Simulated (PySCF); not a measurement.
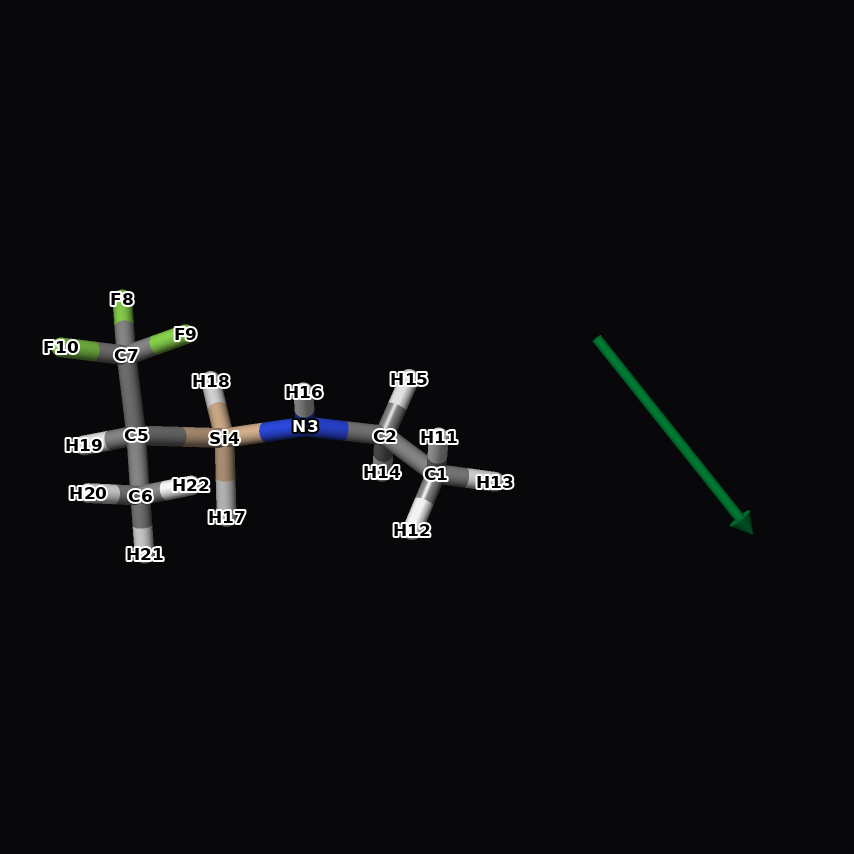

The arrow beside the molecule shows the direction of the dipole moment, from the negative to the positive end (its length means nothing). The geometry was computed by an optimisation with GFN2-xTB. No frequency run is at hand to confirm it as a minimum. Method: PBE0/pcSseg-1, gas phase (PySCF 2.14.0).

**Estimate the dipole moment.**

2.19 D; it points from the side of F10 to the side of H13 (the outermost atoms at the two ends).

The geometry is semi-empirical. Around Si such bond lengths and angles can be off by a tenth of an ångström or more and by several degrees, and values that hang on the shape move with them.

Time and hardware: the PBE0/pcSseg-1 NMR shielding run behind this (22 atoms in its input) took 94 s of wall time on one thread of Arm Neoverse N1, with a peak memory of 1.1 GiB. The host was shared with other jobs.
